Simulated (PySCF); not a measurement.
# CoBr₂: EPR calculation

System: CoBr₂, multiplicity 4, SMILES [Br][Co][Br].
Method: UKS B3LYP, def2-TZVP-core on Br Co, non-relativistic, mean-field spin-orbit, GIAO (PySCF 2.14.0).

The run did not end well.

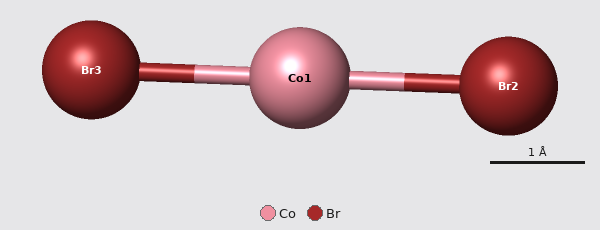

**Figure 1.** The structure (ball-and-stick view, seen at a tilt; atoms are numbered from 1 in the order of the input). Sticks mark near contacts.

**Input file**
```
{"job": {"kind": "epr", "xc": "B3LYP"}, "charge": 0, "multiplicity": 4}
Co    -0.000802    -0.000458     0.000001
Br    -0.023629    -0.029569     2.250220
Br     0.024421     0.030027    -2.250221
```

The first line tells a small driver script what to run in PySCF; the rest is the geometry in Å.

Machine: 1 CPU thread, shared host.

**What the program printed**
```
UKS, coarse grid
  cycle   1  E = -6512.28769011  |g| = 6.26e+00
  cycle   2  E = -6444.51486200  |g| = 1.79e+01
  cycle   3  E = -6492.87071518  |g| = 1.25e+01
  cycle   4  E = -6507.54134136  |g| = 1.00e+01
  cycle   5  E = -6514.71290198  |g| = 8.27e+00
  cycle   6  E = -6524.72885946  |g| = 5.31e+00
  cycle   7  E = -6526.46312856  |g| = 3.95e+00
  cycle   8  E = -6529.58362855  |g| = 2.39e+00
  cycle   9  E = -6530.90609514  |g| = 1.05e+00
  cycle  10  E = -6531.29747877  |g| = 2.31e-01
[... 181 cycles left out ...]
  cycle 111  E = -6531.33965024  |g| = 5.31e-05
  cycle 112  E = -6531.33965027  |g| = 5.33e-05
  cycle 113  E = -6531.33965030  |g| = 5.49e-05
  cycle 114  E = -6531.33965031  |g| = 5.09e-05
  cycle 115  E = -6531.33965031  |g| = 5.45e-05
  cycle 116  E = -6531.33965033  |g| = 4.86e-05
  cycle 117  E = -6531.33965033  |g| = 5.48e-05
  cycle 118  E = -6531.33965035  |g| = 4.74e-05
  cycle 119  E = -6531.33965037  |g| = 5.07e-05
  cycle 120  E = -6531.33965039  |g| = 4.89e-05
E = -6531.33965039 Eh   <S^2> = 3.7599 (exact 3.7500)
```

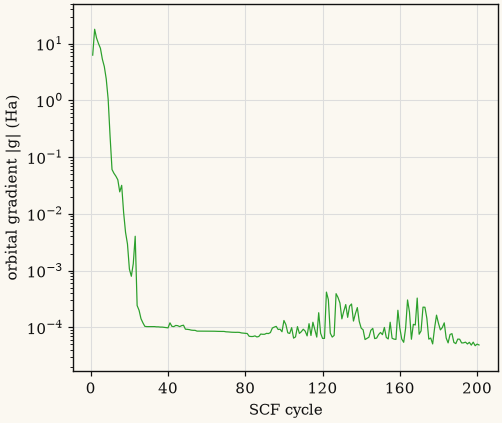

**Figure 2.** Convergence of the self-consistent field: orbital gradient |g| against the SCF cycle. All cycles printed in the log are drawn one after another.

**Outcome**

```tsv
quantity	value
outcome	not converged
total energy	−6531.339650 hartree
⟨S²⟩	3.760
wall time	6.4 min
peak memory	1.1 GiB
```

**What went wrong**

The run did not converge. At least one of its steps failed, so the values that rest on that step are not results.
